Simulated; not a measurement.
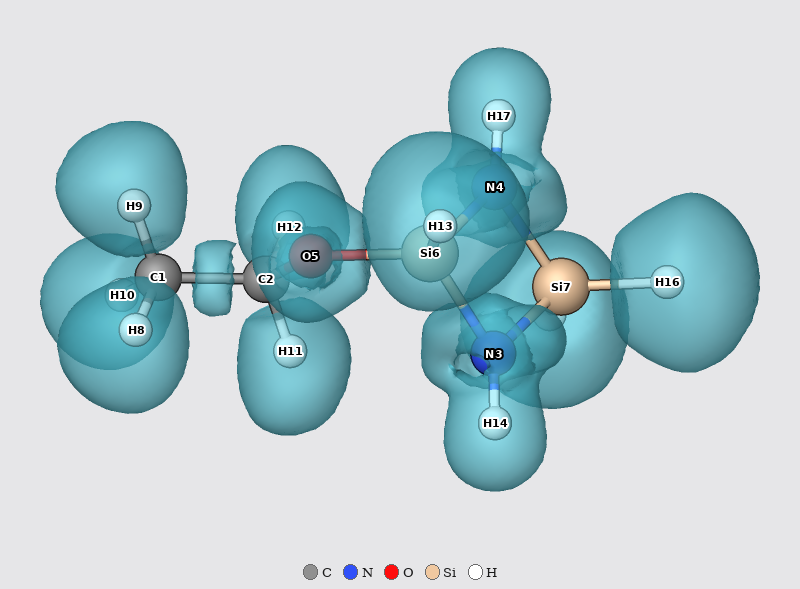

The picture shows: C2H10N2OSi2. Isosurface of the electron localisation function at 0.75 (cyan), seen from one side. Core shells and regions of very low density are left out.

Geometry: PBE-D3(BJ)/def2-SVP.

Computed with an electronic-structure code, isolated molecule in a Gaussian basis; Kohn-Sham density functional theory, functional PBE0.

```csv
atom,x (Å),y (Å),z (Å)
C,1.8978,-1.1804,3.0007
C,0.8261,-0.8898,1.9645
N,-0.3050,0.5013,-0.9795
N,-1.9785,0.6976,0.7379
O,0.7580,0.5179,1.7376
Si,-0.2974,1.1990,0.6333
Si,-2.0054,0.0570,-0.9006
H,2.8863,-0.8208,2.6512
H,1.6665,-0.6673,3.9556
H,1.9692,-2.2695,3.1959
H,1.0511,-1.4181,1.0087
H,-0.1651,-1.2666,2.3088
H,0.0099,2.6557,0.7681
H,0.3912,0.4590,-1.7193
H,-2.3042,-1.4176,-1.0257
H,-2.9149,0.7757,-1.8667
H,-2.7035,0.8516,1.4342
```

### Where are the electrons localised?

The ELF exceeds this value in one region between bonded C–C atoms (shared pairs), eight regions around hydrogen nuclei, one region on O in which the atom's valence shell and bonds are merged and two joined regions spread over several atoms (H, N), in which their bonds and any lone pairs are merged. Along the contacts the grid gives the following. C–O (1.43 Å): the ELF peaks at about 0.90 between the atoms: a shared but strongly polarised pair. C–C (1.52 Å): the ELF peaks at about 0.95 between the atoms; localised, covalent bonding.

Time and hardware: the run behind this (17 atoms in its input) took 7.2 s (wall time) on 4 threads of Arm Neoverse V1. The command was `dft run input.yaml --threads 4 --pin off --max-ram 7830MiB --events-out events.jsonl --progress --plain --runs-dir runs`. The host was shared with other jobs. The program was a development build.
